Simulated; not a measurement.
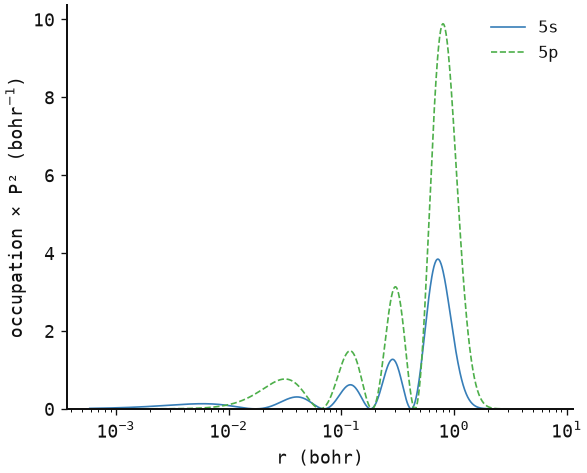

System: the radon ion Rn²⁺, configuration [Xe] 4f14 5d10 6s2 6p4. Method: scalar-relativistic Kohn-Sham, PBEsol, spin-unpolarised, spherical densities, finite nucleus; computed with the in-house radial solver.

The plot shows the radial probability densities P² of 5s and 5p, each times its occupation.

Describe it and give its main numbers.

Answer. 5s: outer maximum at 0.720 bohr, ⟨r⟩ = 0.769 bohr, 4 nodes, eigenvalue −221.4 eV; 5p: outer maximum at 0.800 bohr, ⟨r⟩ = 0.870 bohr, 3 nodes, eigenvalue −147.7 eV.

Timing: the run behind this needed 0.16 s (wall time) on one thread (processor not recorded).
